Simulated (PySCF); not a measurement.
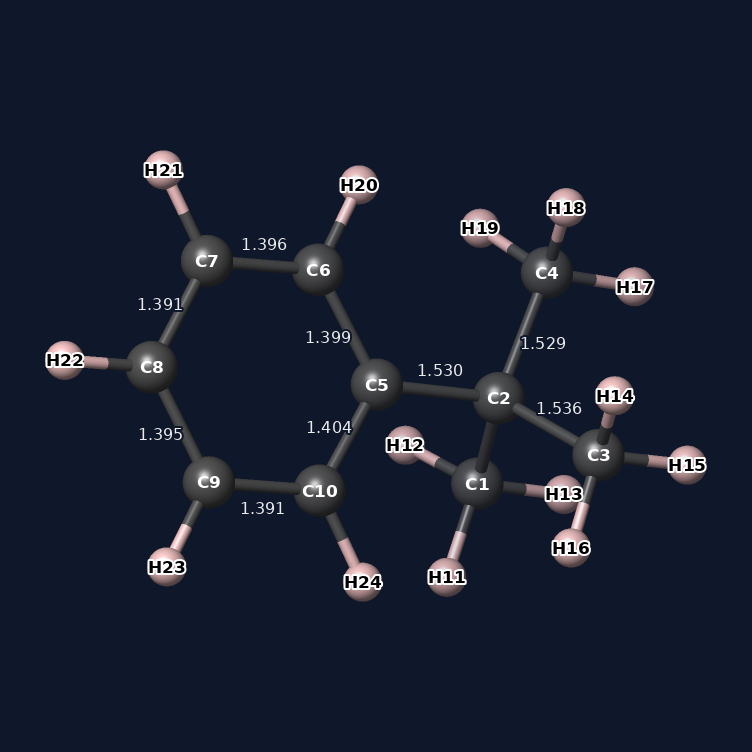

Bond lengths are marked in Å; every bond is drawn as one stick. The computed structure is the end point of a PBE0-D3(BJ)/def2-SVP optimisation. No frequency run is at hand to confirm it as a minimum.

Assign a bond order to each marked bond.

C2–C3 single; C2–C4 single; C2–C5 single; C5–C6 aromatic; C5–C10 aromatic; C6–C7 aromatic; C7–C8 aromatic; C8–C9 aromatic; C9–C10 aromatic.

Give the structure as SMILES.

CC(C)(C)c1ccccc1

Time and hardware: the PBE0-D3(BJ)/def2-SVP geometry optimisation behind this (24 atoms in its input) took 2.6 min of wall time on one thread (processor not recorded).
